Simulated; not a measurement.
# V3I: a trial structure relaxed, part 2 of 3

Where does V3I go from the start given, A15 type (Pm-3n, No. 223)?

DFT r2SCAN, scalar-relativistic, plane waves, PAW. Earlier steps stand in the parts before.

**3. A loose first relaxation**

input.yaml

```yaml
crystal:
  lattice:
    - [5.5212259399, 0.0, 0.0]
    - [0.0, 5.5212259399, 0.0]
    - [0.0, 0.0, 5.5212259399]
  atoms:
    - { symbol: V, position: [0.0, 0.5, 0.25], spin: 2.47 }
    - { symbol: V, position: [0.0, 0.5, 0.75], spin: 2.47 }
    - { symbol: V, position: [0.25, 0.0, 0.5], spin: 2.47 }
    - { symbol: V, position: [0.75, 0.0, 0.5], spin: 2.47 }
    - { symbol: V, position: [0.5, 0.75, 0.0], spin: 2.47 }
    - { symbol: V, position: [0.5, 0.25, 0.0], spin: 2.47 }
    - { symbol: I, position: [0.0, 0.0, 0.0] }
    - { symbol: I, position: [0.5, 0.5, 0.5] }
basis:
  ecutwfc: 500
kpoints:
  mp_grid: { grid: [4, 4, 4] }
hamiltonian:
  xc: r2scan
scf:
  occupations: { method: gaussian, width: 0.1 }
  lower_state_search: "off"
output:
  forces: true
  stress: true
  eigenvalues: true
  populations: true
magnetization:
  spin_polarized: true
relax:
  adjacent_minimum: "off"
  f_tol: 0.04
  max_steps: 70
  cell: { stress_tol: 0.4 }
```

Started as:

```console
$ dft run input.yaml --threads 1 --pin off --max-ram 2560MiB --backend cpu --events-out ev --progress --plain --runs-dir out
```

What it wrote:

```text
Warning: RAYON_NUM_THREADS=1 ignored (pool sized by the plan → 1); use --threads N
Engine: dft, aarch64-unknown-linux-gnu
Pseudopotentials: kind: paw
Pseudopotential: V, paw, valence charge 13, recommended cutoff 500 eV (meta_gga), V.paw
Pseudopotential: I, paw, valence charge 17, recommended cutoff 500 eV (meta_gga), I.paw
Functional definition: r2SCAN
  parameter k0 = 0.174
  parameter k1 = 0.065
  parameter a1 = 4.9479
  exchange = r2scan_x(k0 = k0, k1 = k1, a1 = a1)
  correlation = r2scan_c
Crystal: 8 atoms, lattice volume = 168.309 Å³
Basis set: ecut = 500 eV, 4337 PW (Γ), exchange–correlation on 180×180×180 points (64 copies of the dense FFT grid, shifted against one another)
Bands: 77, of which v1, the nominal top of the filled ones, is band 56 counted from 1 (55 counted from 0)
Symmetry: 48 space group operations
Space group: Pm-3n (ITA 223), of the structure as read, at distance tolerance 5.5e-5 Å
Magnetic group: BNS 223.104 (UNI 1606), of the structure as read, at distance tolerance 5.5e-5 Å
k-points: 10 of 64
Non-local potential: V, projectors of the file, l = 0: 3, l = 1: 2, l = 2: 3, l = 3: 1
Non-local potential: I, projectors of the file, l = 0: 2, l = 1: 2, l = 2: 2, l = 3: 2
PAW form: soft (Blöchl's): semilocal exchange-correlation on the pseudo side does not see the compensation charge
PAW frozen core: V, regenerated for the run's functional (the file was generated under x = pbe(κ = 0.804, μ = 0.2195149727645171), c = pbe(β = 0.06672455060314922))
PAW frozen core: I, regenerated for the run's functional (the file was generated under x = pbe(κ = 0.804, μ = 0.2195149727645171), c = pbe(β = 0.06672455060314922))
PAW one-centre angular grid: V, 590 points (default); XC on 160 Gauss nodes
PAW one-centre angular grid: I, 590 points (default); XC on 160 Gauss nodes
Initial density: superposition of atomic densities (chi_scale 0.1, normalization cell, long waves kept (reshape's long-wave potential 0.00 eV rms))
Starting moments: Σ|m| = 14.82 μB on 6 of 8 sites
Initial wavefunctions: pseudopotential atomic-orbital guess
Functional: x = r2scan, c = r2scan; τ floored in thin density (d = 2e-4 eV/Å³)
SCF iter   1: F=-32496.846398 eV  HF=-32561.661169 eV  |F-HF|=6.48e1  |Δ(HF+E_count)|=         —  Δρ=1.02e-1 (↑1.02e-1 ↓5.88e-2)  dr2=7.46e1  dr2_τ=4.29e-1  dr2_m=1.30e0  M=18.440 μB ∫|m|=18.916 μB  β_m=1.00  ethr=3.10e-3  ⟨swp⟩=5.8  Hψ=5141  notcnv=0
preconditioner: auto → Kerker (q_TF=auto, 2.549 Å⁻¹)  [metal: Δε(μ)=0.023 eV  Ē_g=4.743 eV  σ=0.100 eV  W_gap=0.13  n_scr=56 (ndim 8)  ℏωp=19.0 eV  f_vac=0.000  D(μ)=22.55/eV (n_scr^D=340)]
spin=Collinear: Kerker preconditioning applied to the charge; magnetization (m = ρ↑ − ρ↓) channel mixes plain (no charge-response kernel on spin).
SCF iter   2: F=-32537.461350 eV  HF=-32553.047712 eV  |F-HF|=1.56e1  |Δ(HF+E_count)|=    8.61e0  Δρ=3.79e-2 (↑2.82e-2 ↓3.79e-2)  dr2=1.93e1  dr2_τ=5.64e-2  dr2_m=2.09e-1  M=16.922 μB ∫|m|=17.473 μB  β_m=0.30  ethr=3.10e-3  ⟨swp⟩=3.4  Hψ=3192  notcnv=0  defer=130  κ⁻¹=1.0e0(r=1)
SCF iter   3: F=-32547.448100 eV  HF=-32550.177378 eV  |F-HF|=2.73e0  |Δ(HF+E_count)|=    2.87e0  Δρ=3.44e-2 (↑3.44e-2 ↓2.31e-2)  dr2=4.50e0  dr2_τ=5.12e-2  dr2_m=8.58e-1  M=15.662 μB ∫|m|=16.120 μB  β_m=0.30  ethr=3.10e-3  ⟨swp⟩=3.1  Hψ=2743  notcnv=0  defer=133  κ⁻¹=1.3e-2(r=2)
SCF iter   4: F=-32549.513702 eV  HF=-32549.208819 eV  |F-HF|=3.05e-1  |Δ(HF+E_count)|=   9.69e-1  Δρ=1.72e-2 (↑1.72e-2 ↓1.63e-2)  dr2=1.50e-1  dr2_τ=2.05e-2  dr2_m=4.03e-1  M=15.654 μB ∫|m|=16.012 μB  β_m=0.30  ethr=3.10e-3  ⟨swp⟩=4.0  Hψ=2829  notcnv=0  defer=131  κ⁻¹=7.9e-4(r=3)
SCF iter   5: F=-32549.582832 eV  HF=-32549.402758 eV  |F-HF|=1.80e-1  |Δ(HF+E_count)|=   1.94e-1  Δρ=1.51e-2 (↑1.51e-2 ↓1.24e-2)  dr2=1.05e-1  dr2_τ=7.83e-3  dr2_m=2.71e-1  M=15.581 μB ∫|m|=15.932 μB  β_m=0.30  ethr=1.34e-4  ⟨swp⟩=2.4  Hψ=2599  notcnv=0  defer=125  κ⁻¹=2.0e-4(r=4)
SCF iter   6: F=-32549.613350 eV  HF=-32549.509116 eV  |F-HF|=1.04e-1  |Δ(HF+E_count)|=   1.06e-1  Δρ=1.10e-2 (↑6.81e-3 ↓1.10e-2)  dr2=4.15e-2  dr2_τ=3.74e-3  dr2_m=1.19e-1  M=15.616 μB ∫|m|=15.988 μB  β_m=1.00  ethr=9.42e-5  ⟨swp⟩=2.2  Hψ=2803  notcnv=0  defer=125  κ⁻¹=6.9e-6(r=5)
SCF iter   7: F=-32549.687768 eV  HF=-32549.668825 eV  |F-HF|=1.89e-2  |Δ(HF+E_count)|=   1.60e-1  Δρ=3.34e-3 (↑3.34e-3 ↓2.41e-3)  dr2=8.44e-3  dr2_τ=6.04e-4  dr2_m=8.86e-3  M=15.588 μB ∫|m|=15.998 μB  β_m=0.30  ethr=3.71e-5  ⟨swp⟩=2.5  Hψ=2934  notcnv=0  defer=125  κ⁻¹=2.9e-6(r=6)
SCF iter   8: F=-32549.698664 eV  HF=-32549.683637 eV  |F-HF|=1.50e-2  |Δ(HF+E_count)|=   1.48e-2  Δρ=4.08e-3 (↑4.08e-3 ↓2.18e-3)  dr2=1.26e-2  dr2_τ=3.46e-4  dr2_m=9.03e-3  M=15.580 μB ∫|m|=15.990 μB  β_m=1.20  ethr=7.53e-6  ⟨swp⟩=2.8  Hψ=2320  notcnv=0  defer=118
Mixer restart at iter 8: flushing history
spin-set hold released at iteration 8 (site moments contracting): the magnetisation degrees of freedom join the quasi-Newton model from the next iteration; the mixer history was flushed
SCF iter   9: F=-32549.720115 eV  HF=-32549.700118 eV  |F-HF|=2.00e-2  |Δ(HF+E_count)|=   1.65e-2  Δρ=3.54e-3 (↑3.54e-3 ↓1.67e-3)  dr2=1.59e-2  dr2_τ=2.69e-4  dr2_m=1.76e-3  M=15.597 μB ∫|m|=16.029 μB  β_m=1.20  ethr=7.53e-6  ⟨swp⟩=2.1  Hψ=2761  notcnv=0  defer=118  κ⁻¹=1.0e0(r=1)
SCF iter  10: F=-32549.732305 eV  HF=-32549.710199 eV  |F-HF|=2.21e-2  |Δ(HF+E_count)|=   1.01e-2  Δρ=3.33e-3 (↑3.33e-3 ↓1.90e-3)  dr2=1.55e-2  dr2_τ=2.29e-4  dr2_m=1.02e-3  M=15.602 μB ∫|m|=16.036 μB  β_m=1.20  ethr=7.53e-6  ⟨swp⟩=2.6  Hψ=2806  notcnv=0  defer=114  κ⁻¹=5.3e-2(r=2)
SCF iter  11: F=-32549.758542 eV  HF=-32549.738145 eV  |F-HF|=2.04e-2  |Δ(HF+E_count)|=   2.79e-2  Δρ=2.84e-3 (↑2.84e-3 ↓1.92e-3)  dr2=1.05e-2  dr2_τ=1.93e-4  dr2_m=3.93e-4  M=15.608 μB ∫|m|=16.027 μB  β_m=1.20  ethr=7.53e-6  ⟨swp⟩=2.4  Hψ=2853  notcnv=0  defer=112  κ⁻¹=2.5e-2(r=3)
SCF iter  12: F=-32549.778634 eV  HF=-32549.767291 eV  |F-HF|=1.13e-2  |Δ(HF+E_count)|=   2.91e-2  Δρ=2.36e-3 (↑2.36e-3 ↓1.27e-3)  dr2=4.98e-3  dr2_τ=1.33e-4  dr2_m=5.98e-4  M=15.608 μB ∫|m|=16.004 μB  β_m=1.20  ethr=7.53e-6  ⟨swp⟩=2.1  Hψ=2659  notcnv=0  defer=112  κ⁻¹=9.4e-3(r=4)
SCF iter  13: F=-32549.795718 eV  HF=-32549.790582 eV  |F-HF|=5.14e-3  |Δ(HF+E_count)|=   2.33e-2  Δρ=1.53e-3 (↑1.53e-3 ↓9.43e-4)  dr2=2.18e-3  dr2_τ=6.52e-5  dr2_m=1.79e-4  M=15.618 μB ∫|m|=16.004 μB  β_m=1.20  ethr=4.44e-6  ⟨swp⟩=2.5  Hψ=2881  notcnv=0  defer=109  κ⁻¹=9.2e-3(r=5)
SCF iter  14: F=-32549.802803 eV  HF=-32549.802221 eV  |F-HF|=5.83e-4  |Δ(HF+E_count)|=   1.16e-2  Δρ=4.86e-4 (↑4.86e-4 ↓4.06e-4)  dr2=4.38e-4  dr2_τ=1.03e-5  dr2_m=1.38e-5  M=15.621 μB ∫|m|=15.996 μB  β_m=1.20  ethr=1.94e-6  ⟨swp⟩=2.7  Hψ=2859  notcnv=0  defer=108  κ⁻¹=4.0e-3(r=6)
SCF iter  15: F=-32549.803702 eV  HF=-32549.803477 eV  |F-HF|=2.24e-4  |Δ(HF+E_count)|=   1.26e-3  Δρ=3.55e-4 (↑3.55e-4 ↓2.35e-4)  dr2=2.70e-4  dr2_τ=5.24e-6  dr2_m=7.11e-6  M=15.619 μB ∫|m|=15.989 μB  β_m=1.20  ethr=3.91e-7  ⟨swp⟩=2.2  Hψ=2711  notcnv=0  defer=108  κ⁻¹=2.5e-3(r=7)
SCF iter  16: F=-32549.803953 eV  HF=-32549.803918 eV  |F-HF|=3.56e-5  |Δ(HF+E_count)|=   4.41e-4  Δρ=3.86e-4 (↑3.86e-4 ↓1.48e-4)  dr2=1.83e-4  dr2_τ=3.11e-6  dr2_m=2.88e-5  M=15.617 μB ∫|m|=15.981 μB  β_m=1.20  ethr=2.41e-7  ⟨swp⟩=2.1  Hψ=2689  notcnv=0  defer=108  κ⁻¹=1.5e-3(r=8)
SCF iter  17: F=-32549.803624 eV  HF=-32549.803559 eV  |F-HF|=6.57e-5  |Δ(HF+E_count)|=   3.59e-4  Δρ=7.74e-4 (↑7.74e-4 ↓1.32e-4)  dr2=3.85e-4  dr2_τ=1.39e-5  dr2_m=2.61e-4  M=15.614 μB ∫|m|=15.985 μB  β_m=1.20  ethr=1.63e-7  ⟨swp⟩=2.5  Hψ=2795  notcnv=0  defer=108  κ⁻¹=1.9e-3(r=8)
SCF iter  18: F=-32549.804036 eV  HF=-32549.804027 eV  |F-HF|=8.92e-6  |Δ(HF+E_count)|=   4.69e-4  Δρ=1.58e-4 (↑1.58e-4 ↓8.52e-5)  dr2=3.29e-5  dr2_τ=7.43e-7  dr2_m=5.60e-6  M=15.614 μB ∫|m|=15.977 μB  β_m=1.20  ethr=1.63e-7  ⟨swp⟩=2.6  Hψ=2842  notcnv=0  defer=108  κ⁻¹=2.2e-4(r=8)
SCF iter  19: F=-32549.803989 eV  HF=-32549.803966 eV  |F-HF|=2.28e-5  |Δ(HF+E_count)|=   6.13e-5  Δρ=1.31e-4 (↑1.31e-4 ↓6.88e-5)  dr2=1.86e-5  dr2_τ=4.63e-7  dr2_m=3.54e-6  M=15.614 μB ∫|m|=15.979 μB  β_m=1.20  ethr=2.94e-8  ⟨swp⟩=2.1  Hψ=2631  notcnv=0  defer=105  κ⁻¹=1.7e-4(r=8)
SCF iter  20: F=-32549.804003 eV  HF=-32549.804004 eV  |F-HF|=1.16e-6  |Δ(HF+E_count)|=   3.76e-5  Δρ=8.55e-5 (↑8.55e-5 ↓2.15e-5)  dr2=6.96e-6  dr2_τ=1.55e-7  dr2_m=2.97e-6  M=15.614 μB ∫|m|=15.980 μB  β_m=1.20  ethr=1.66e-8  ⟨swp⟩=2.5  Hψ=2650  notcnv=0  defer=105  κ⁻¹=6.0e-5(r=8)
SCF iter  21: F=-32549.804008 eV  HF=-32549.804007 eV  |F-HF|=1.12e-6  |Δ(HF+E_count)|=   2.96e-6  Δρ=1.55e-5 (↑1.55e-5 ↓1.06e-5)  dr2=5.61e-7  dr2_τ=1.20e-8  dr2_m=1.34e-7  M=15.614 μB ∫|m|=15.980 μB  β_m=1.20  ethr=6.21e-9  ⟨swp⟩=2.1  Hψ=2602  notcnv=0  defer=105  κ⁻¹=6.6e-5(r=8)
SCF iter  22: F=-32549.804008 eV  HF=-32549.804007 eV  |F-HF|=4.34e-7  |Δ(HF+E_count)|=   8.05e-7  Δρ=7.33e-6 (↑7.33e-6 ↓6.47e-6)  dr2=1.45e-7  dr2_τ=5.72e-9  dr2_m=3.42e-9  M=15.615 μB ∫|m|=15.980 μB  β_m=1.20  ethr=5.01e-10  ⟨swp⟩=2.0  Hψ=2595  notcnv=0  defer=105  κ⁻¹=1.2e-5(r=8)
SCF iter  23: F=-32549.804008 eV  HF=-32549.804008 eV  |F-HF|=4.54e-8  |Δ(HF+E_count)|=   6.18e-7  Δρ=4.43e-6 (↑4.43e-6 ↓2.88e-6)  dr2=3.54e-8  dr2_τ=8.44e-10  dr2_m=1.80e-9  M=15.615 μB ∫|m|=15.980 μB  ethr=8.93e-11  ⟨swp⟩=12.9  Hψ=7731  notcnv=0
SCF 1 converged in 23 iterations: F = -32549.804008 eV  dr2 = 3.54e-8
relax step   1: F+E_penalty+E_count = -32549.80400811 eV  Δ(F+E_penalty+E_count) = +0.000e0 eV  max|allowed force component| = 1.619e-17 eV/Å  Δτ_max = 0.0000 Å  P = -7.703 GPa  Ω = 168.309 Å³  (23 SCF iters, dr2 threshold 1.00e-7 eV, accepted)
[... 32 lines left out ...]
relax step   2: F+E_penalty+E_count = -32552.79858541 eV  Δ(F+E_penalty+E_count) = -2.995e0 eV  max|allowed force component| = 9.710e-17 eV/Å  Δτ_max = 0.0000 Å  P = -20.648 GPa  Ω = 144.874 Å³  energy of the carried Pulay correction = +1.317e-2 eV  (23 SCF iters, dr2 threshold 8.00e-7 eV, accepted)
[... 26 lines left out ...]
relax step   3: F+E_penalty+E_count = -32554.86562426 eV  Δ(F+E_penalty+E_count) = -2.067e0 eV  max|allowed force component| = 9.031e-17 eV/Å  Δτ_max = 0.0000 Å  P = -8.436 GPa  Ω = 123.722 Å³  energy of the carried Pulay correction = +2.688e-2 eV  (17 SCF iters, dr2 threshold 8.00e-7 eV, accepted)
[... 19 lines left out ...]
relax step   4: F+E_penalty+E_count = -32554.97985475 eV  Δ(F+E_penalty+E_count) = -1.142e-1 eV  max|allowed force component| = 7.662e-17 eV/Å  Δτ_max = 0.0000 Å  P = +6.634 GPa  Ω = 112.422 Å³  energy of the carried Pulay correction = +3.505e-2 eV  (10 SCF iters, dr2 threshold 8.00e-7 eV, accepted)
[... 19 lines left out ...]
relax step   5: F+E_penalty+E_count = -32555.05939760 eV  Δ(F+E_penalty+E_count) = -7.954e-2 eV  max|allowed force component| = 1.169e-16 eV/Å  Δτ_max = 0.0000 Å  P = -0.081 GPa  Ω = 116.743 Å³  energy of the carried Pulay correction = +3.185e-2 eV  (10 SCF iters, dr2 threshold 8.00e-7 eV, accepted)
[... 15 lines left out ...]
relax step   6: F+E_penalty+E_count = -32555.04893305 eV  Δ(F+E_penalty+E_count) = +1.046e-2 eV  max|allowed force component| = 1.434e-16 eV/Å  Δτ_max = 0.0000 Å  P = -0.174 GPa  Ω = 116.743 Å³  stress off target by 1.74e-1 GPa  SCF on the basis re-selected at this cell (its energy is not comparable with the rows above)  (8 SCF iters)
basis re-selected at this cell: Δ(F+E_penalty+E_count) = +1.046e-2 eV, ΔP = -0.093 GPa vs the last step (what re-selecting the basis moved, of the pressure what is left beyond the Pulay correction that the steps carried, after the strain that the cell walked since its last selection, with what the two solves' SCF thresholds leave and, on support functions, any second-order correction that the steps lacked; it is no measure of the basis error at this ecutwfc). The dense FFT grid was sized anew with the basis: this SCF ran on 36×36×36 points, the steps before it on 45×45×45, so part of this shift can come from that change (see relax.cell in the input reference). This SCF's stress stands 1.74e-1 GPa from its target on what of the cell is left free (relax.cell.stress_tol is 4.00e-1 GPa) and its largest allowed force component is 1.43e-16 eV/Å (relax.f_tol is 4.00e-2 eV/Å): within both
SCF converged after 8 iterations
Stability not checked: this state was not tested for a lower state beside it, because the mixer in use, unlike msr1, does not test its closes by its own steps (another_mixer; see scf.mixing.algorithm and scf.lower_state_search)
Magnetization: -0.0000 μB (56.0000 up, 56.0000 down)
Absolute magnetization: 0.0000 μB (∫|ρ↑−ρ↓|, with the PAW one-centre terms)
Spin contamination: 0.0000 ħ² per cell (⟨S²⟩ above its minimum at these occupations)
Per-site moments (μB) at R_I (Å): [(-5.610746290939864e-7, 1.0080252735983677), (-5.61074629119361e-7, 1.0080252735983677), (-5.610746290899885e-7, 1.0080252735983677), (-5.610746289100951e-7, 1.0080252735983677), (-5.610746290753976e-7, 1.0080252735983677), (-5.610746292002504e-7, 1.0080252735983677), (8.69718051996711e-8, 1.1270065174018868), (8.69718052187634e-8, 1.1270065174018868)]
Free energy (F): -32555.048933 eV
Harris-Foulkes:  -32555.048933 eV  (|F-HF|=9.24e-10)
Internal energy: -32555.025207 eV  (E = F + TS)
E sigma→0 (E₀):  -32555.037070 eV
Entropy (-TS):   -0.023726 eV (-2.966 meV/atom)
Fermi energy:    19.043976 eV
--- Per-component energies (eV) ---
  E_band       = -1297.583760
  E_kinetic    = 2418.852373
  E_local      = -7512.455445  (includes V_loc(G=0)·N_el)
  E_nonlocal   = -439.631647
  E_hartree    = 3822.949176
  E_xc         = -1005.806315
  E_vxc        = -1392.309617  (∫ρ·V_xc dr)
  E_paw        = -16421.189909  (= ΣΔE_a)
  E_vpaw       = -2108.487771  (= ΣTr[D̂ρ^β])
  E_aug_tail   = 0.000906  (compensation charges beyond the density's cutoff)
  E_vtau       = 90.546353  (kinetic-family band-sum trace: ∫τ·v_τ [+ j·A + Jᵃ·Aᵃ] dr)
  E_ewald      = -13416.295767
  E_core_change = -1.448579  (= ΣΔE_core)
  E_smearing   = -0.023726  (= −TS)
  E_closure    = 0.000000  (closes the sum)
  Σ components = -32555.048933   (vs F -32555.048933, Δ=0.00e0)
--- Forces (eV/Å), atoms counted from 1 ---
  atom   1  V     -0.00000000     0.00000000     0.00000000
  atom   2  V      0.00000000    -0.00000000    -0.00000000
  atom   3  V      0.00000000    -0.00000000     0.00000000
  atom   4  V     -0.00000000     0.00000000    -0.00000000
  atom   5  V      0.00000000     0.00000000     0.00000000
  atom   6  V     -0.00000000    -0.00000000    -0.00000000
  atom   7  I      0.00000000     0.00000000     0.00000000
  atom   8  I      0.00000000     0.00000000    -0.00000000
  max |Σ_I F_I| component: 6.42e-17 eV/Å
--- Stress (GPa, compression-positive) ---
       -0.173898       0.000000      -0.000000
        0.000000      -0.173898      -0.000000
       -0.000000      -0.000000      -0.173898
  P = ⅓ Tr σ = -0.1739 GPa (-1.739 kbar)
--- Band table (eV; the first three rows and the last of 20) ---
  k-point 0 ↑: bands = ["-47.8761", "-47.8243", "-47.8243", "-47.6717", "-47.6717", "-47.6717", "-30.5174", "-30.5174", "-30.5154", "-30.5154", "-30.5128", "-30.5128", "-30.5128", "-30.5112", "-30.5112", "-30.5112", "-21.0139", "-21.0139", "-20.9299", "-20.7498", "-20.7498", "-20.7498", "-20.5257", "-20.5257", "-20.5257", "-20.5200", "-20.5200", "-20.5200", "-20.4596", "-20.4596", "-20.4596", "-19.9058", "-19.9058", "-19.9058", "1.3458", "2.2198", "10.9307", "10.9307", "10.9307", "11.8023", "11.8023", "11.8023", "15.4343", "15.4343", "16.0942", "16.2117", "16.2117", "16.2117", "17.0573", "17.2198", "17.2198", "17.2198", "18.1267", "18.1267", "18.2542", "20.1348", "20.1348", "20.1348", "20.2408", "20.2408", "20.7252", "20.7622", "20.7622", "21.1152", "21.1152", "21.1152", "21.1924", "21.1924", "21.1924", "21.5688", "21.5688", "21.5688", "21.7953", "21.7953", "21.7953", "25.1728", "25.1728"]
[... 3 lines left out ...]
--- Relaxed structure (5 steps of the walk, 5 accepted, 1 SCFs on fresh bases) ---
  F+E_penalty+E_count = -32555.04893305 eV   max|allowed force component| = 1.434e-16 eV/Å   (the final SCF, on the basis selected at the relaxed cell)
  cell:  # Å, volume = 116.7434 Å³
    - [4.887395265931479, -1.6691392851356043e-33, -1.79753461476142e-33]
    - [-1.6691392851356043e-33, 4.887395265931479, 0.0]
    - [-2.5679065925163143e-34, 0.0, 4.887395265931479]
  atoms:
    - { symbol: V, position: [-5.221442514552951e-34, 0.49999999999999994, 0.24999999999999997] }
    - { symbol: V, position: [-5.483059676033683e-34, 0.49999999999999994, 0.7499999999999999] }
    - { symbol: V, position: [0.24999999999999997, 6.177071868295067e-35, 0.49999999999999994] }
    - { symbol: V, position: [0.7499999999999999, 3.2266116582623663e-34, 0.49999999999999994] }
    - { symbol: V, position: [0.49999999999999994, 0.7499999999999999, -1.10823936460588e-35] }
    - { symbol: V, position: [0.49999999999999994, 0.24999999999999997, 1.953044781887412e-34] }
    - { symbol: I, position: [1.3934747420536231e-33, -2.8850559196625213e-34, 2.5253323226265136e-35] }
    - { symbol: I, position: [0.49999999999999994, 0.49999999999999994, 0.49999999999999994] }
--- Löwdin populations: 8 sites ---
  site symbol       q [e]    m [muB]
     0      V     12.9275    -0.0000
     1      V     12.9275    -0.0000
     2      V     12.9275    -0.0000
     3      V     12.9275    -0.0000
     4      V     12.9275    -0.0000
     5      V     12.9275    -0.0000
     6      I     16.3252     0.0000
     7      I     16.3252     0.0000
  spilling = 0.015935 (of n_electrons = 112.000000)
```

It took 5.7 min on 1 thread of Arm Neoverse V2, shared host; peak memory 1 GiB.

Relaxation path:

```csv
step,E - E(step 1) (eV/cell),largest force component (eV/Å),pressure (GPa),volume (Å³)
1,0.0000,0.0000,-7.70,168.31
2,-2.9946,0.0000,-20.65,144.87
3,-5.0616,0.0000,-8.44,123.72
4,-5.1758,0.0000,6.63,112.42
5,-5.2554,0.0000,-0.08,116.74
6,-5.2449,0.0000,-0.17,116.74
```

Step 1 is the start. Step 6 repeats the geometry before it on a plane-wave basis chosen anew for that cell, so its energy need not be comparable with the rows above.

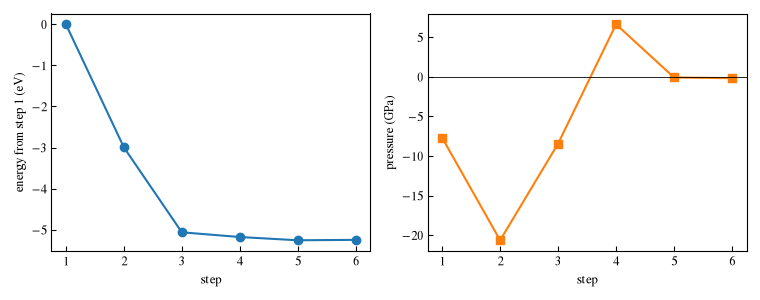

Energy and pressure along the relaxation.

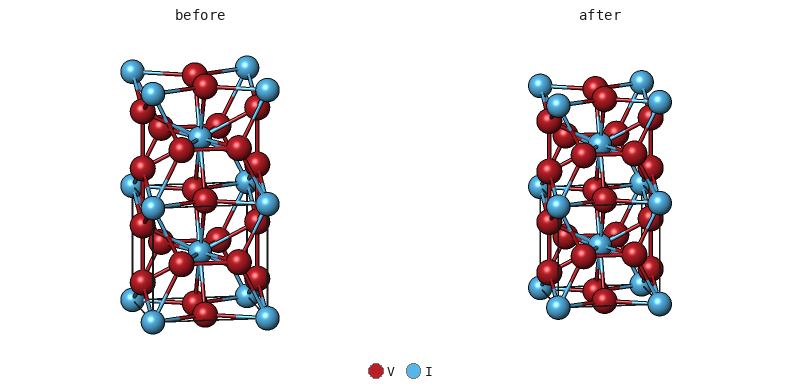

Before and after, at one scale.

|  | before | after | change |
| --- | --- | --- | --- |
| a (Å) | 5.521 | 4.887 | -11.5 % |
| b (Å) | 5.521 | 4.887 | -11.5 % |
| c (Å) | 5.521 | 4.887 | -11.5 % |
| volume (Å³/atom) | 21.04 | 14.59 | -30.6 % |
| shortest distance (Å) | 2.761 | 2.444 | -11.5 % |
| space group (0.01 Å) | Pm-3n | Pm-3n | same |

The run keeps the 48 symmetry operations of the start, so it could not have lowered the symmetry.

By site:

| atom | Löwdin electrons |
| --- | --- |
| V1 | 12.93 |
| V2 | 12.93 |
| V3 | 12.93 |
| V4 | 12.93 |
| V5 | 12.93 |
| V6 | 12.93 |
| I7 | 16.33 |
| I8 | 16.33 |

The Löwdin counts miss 1.79 of the 112 electrons, which the atomic orbitals do not span, so they are no charges.

(Continued in part 3 of 3.)
